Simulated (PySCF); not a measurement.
**Run report: C₃H₈O, NMR shielding calculation**

- system: C₃H₈O, SMILES CCCO
- method: GIAO PBE0/pcSseg-2 NMR shielding, non-relativistic, gas phase (PySCF 2.14.0)

The geometry comes from this level: PBE0-D3(BJ)/def2-SVP. Figures and captions count atoms from 1; the log counts them from 0 in places.

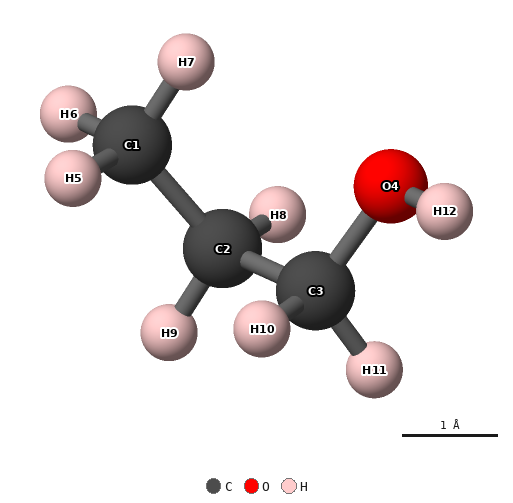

Fig. 1: The structure (ball-and-stick view, seen at a tilt; atoms are numbered from 1 in the order of the input).

## Key numbers

```csv
quantity,value
outcome,converged
total energy,−194.201924 hartree
HOMO,−7.81 eV
LUMO,0.52 eV
dipole moment,1.49 D
"isotropic shielding, C",116.1 to 171.5 ppm
"isotropic shielding, O",301.9 ppm
"isotropic shielding, H",27.4 to 31.1 ppm
hardware,"1 CPU thread, shared host"
wall time,16 s
peak memory,1.1 GiB
```

## The input
```
{"job": {"xc": "PBE0", "basis": "pcSseg-2", "kind": "nmr", "pop": false}, "charge": 0, "multiplicity": 1}
C      1.319141    -0.325127     0.444763
C      0.421768     0.457249    -0.500094
C     -1.051562     0.327579    -0.171464
O     -1.421873    -1.022942    -0.282748
H      1.221691     0.039367     1.480617
H      2.378313    -0.240287     0.158900
H      1.044929    -1.389858     0.438813
H      0.572966     0.108835    -1.536127
H      0.685614     1.528390    -0.488716
H     -1.230387     0.713106     0.854594
H     -1.638434     0.967585    -0.861556
H     -2.335529    -1.113431     0.001756
```

The first line tells a small driver script what to run in PySCF; the rest is the geometry in Å.

Launched with:
```bash
OMP_NUM_THREADS=1 python <driver script> task.json out
```

## The program's output
```
coarse grid: 9304 points
cycle   1  E = -194.1185852361  dE =  2.363e-01  |g| = 6.557e-01  |ddm| = 2.063e+00
cycle   2  E = -194.0234746369  dE =  9.511e-02  |g| = 9.724e-01  |ddm| = 1.366e+00
cycle   3  E = -194.2024047900  dE = -1.789e-01  |g| = 6.943e-02  |ddm| = 9.708e-01
cycle   4  E = -194.2031250672  dE = -7.203e-04  |g| = 3.308e-02  |ddm| = 5.655e-02
cycle   5  E = -194.2033761879  dE = -2.511e-04  |g| = 5.480e-03  |ddm| = 2.404e-02
cycle   6  E = -194.2033824569  dE = -6.269e-06  |g| = 7.787e-04  |ddm| = 3.944e-03
final grid: 87808 points
cycle   7  E = -194.2019085795  dE = -8.554e-05  |g| = 8.171e-03  |ddm| = 3.685e-02
cycle   8  E = -194.2018994602  dE =  9.119e-06  |g| = 1.059e-02  |ddm| = 1.079e-02
cycle   9  E = -194.2019234493  dE = -2.399e-05  |g| = 8.142e-04  |ddm| = 6.171e-03
cycle  10  E = -194.2019235489  dE = -9.961e-08  |g| = 3.633e-04  |ddm| = 8.406e-04
cycle  11  E = -194.2019235740  dE = -2.508e-08  |g| = 4.810e-05  |ddm| = 2.690e-04
cycle  12  E = -194.2019235744  dE = -4.392e-10  |g| = 1.195e-05  |ddm| = 4.004e-05
```

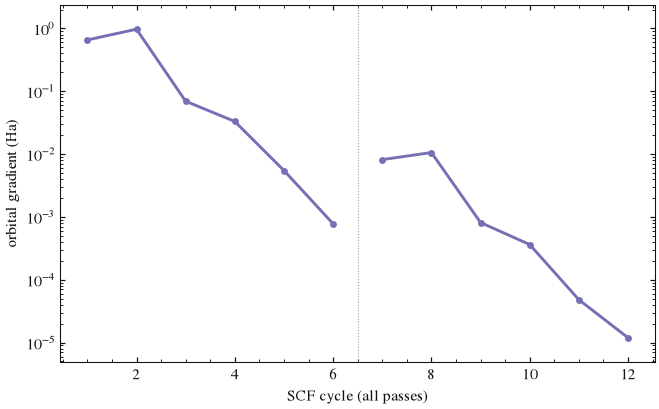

Fig. 2: Convergence of the self-consistent field: orbital gradient against the SCF cycle. The dotted line marks the change from a coarse to the final integration grid. The first 6 cycles use a coarse grid, the final grid takes over at cycle 7, and the field converges after 12 cycles in all.

```
converged SCF energy = -194.2019235744

GIAO shielding tensors (ppm)
atom      isotropic    diamagn.    paramagn.     s11        s22        s33       span
  0 C      171.462     241.600     -70.138    155.152    173.875    185.361     30.209
  1 C      155.251     239.817     -84.566    146.251    153.423    166.079     19.828
  2 C      116.147     237.678    -121.531     96.285    103.359    148.798     52.514
  3 O      301.866     383.561     -81.695    252.195    283.649    369.754    117.558
  4 H       30.696      29.713       0.983     26.955     28.185     36.949      9.994
  5 H       30.314      28.444       1.869     25.981     27.935     37.024     11.044
  6 H       29.603      29.408       0.195     24.907     29.279     34.625      9.718
  7 H       29.543      29.409       0.134     25.314     28.263     35.052      9.738
  8 H       29.914      29.545       0.369     25.323     28.480     35.939     10.616
  9 H       27.731      30.289      -2.558     23.614     27.159     32.419      8.806
 10 H       27.368      28.681      -1.312     22.698     27.231     32.176      9.478
 11 H       31.059      31.105      -0.046     21.345     27.264     44.567     23.221
```

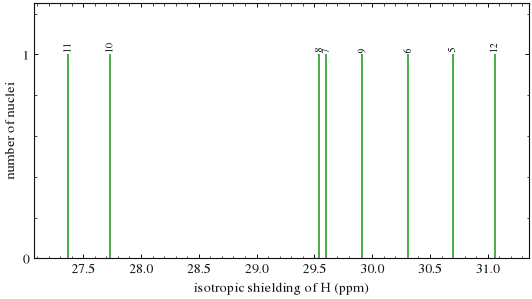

Fig. 3: Isotropic shieldings of the hydrogen nuclei in this fixed geometry, labelled by atom number; shielding grows to the right, so chemical shift grows to the left. The least shielded is H11 (27.4 ppm), the most shielded H12 (31.1 ppm).

Hardware: one thread of Arm Neoverse V2. The machine was shared with other jobs.
